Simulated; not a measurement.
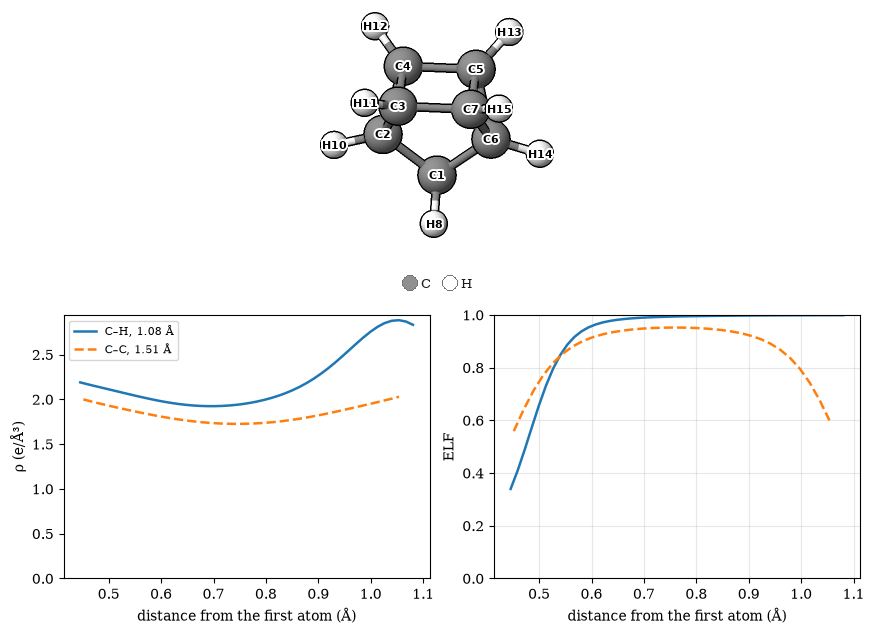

Figure. C₇H₈ (SMILES C1C2C3C2C2C1C32). Electron density and electron localisation function along straight lines between neighbouring atoms. The curves leave out the atomic cores. The structure is drawn too.

Geometry: PBE0-D4/def2-TZVP.

The calculation used RKS PBE0-D4/def2-TZVPP.

Input

```
crystal:
  periodic: [false, false, false]
  atoms:
    - {symbol: C, position_ang: [-0.644197, -0.413420, 1.245103]}
    - {symbol: C, position_ang: [0.666226, -0.832175, 0.633399]}
    - {symbol: C, position_ang: [0.581223, -0.808731, -0.870723]}
    - {symbol: C, position_ang: [1.279206, 0.307014, -0.139026]}
    - {symbol: C, position_ang: [0.096820, 1.243866, -0.439804]}
    - {symbol: C, position_ang: [-1.090535, 0.559868, 0.186691]}
    - {symbol: C, position_ang: [-0.601240, 0.128074, -1.171352]}
    - {symbol: H, position_ang: [-1.337291, -1.252688, 1.355548]}
    - {symbol: H, position_ang: [-0.512597, 0.065505, 2.219918]}
    - {symbol: H, position_ang: [1.319398, -1.552796, 1.109147]}
    - {symbol: H, position_ang: [0.991163, -1.569153, -1.519598]}
    - {symbol: H, position_ang: [2.327634, 0.567231, -0.118594]}
    - {symbol: H, position_ang: [0.143820, 2.297536, -0.674114]}
    - {symbol: H, position_ang: [-2.026877, 1.098763, 0.258256]}
    - {symbol: H, position_ang: [-1.192775, 0.161076, -2.074861]}
basis:
  gaussian: {orbitals: def2-TZVPP}
hamiltonian: {xc: pbe0, dispersion: d4}
output: {orbitals: {seedname: orbitals}}
```

Command:

```sh
dft run in.yaml --threads 2 --pin off --events-out ev --progress --plain --max-ram 22528MiB --backend cuda --devices 0, --max-vram 18GiB
```

What kind of bonding do the profiles show?

Answer. C–H (1.08 Å): ρ is about 2.1 e/Å³ halfway; the ELF climbs to about 1 towards the hydrogen, as it does in any bond to H (an ordinary covalent bond to hydrogen).
C–C (1.51 Å): ρ at the midpoint is about 1.7 e/Å³; the ELF peaks at about 0.95 between the atoms, as expected for localised, covalent bonding.

Cost: the PBE0-D4/def2-TZVPP single point behind this (15 atoms in its input) took 2.5 s of wall time on one NVIDIA H100 GPU, with 2 threads of AMD EPYC 7R13. The host and GPU were shared with other jobs. The program was a development build.
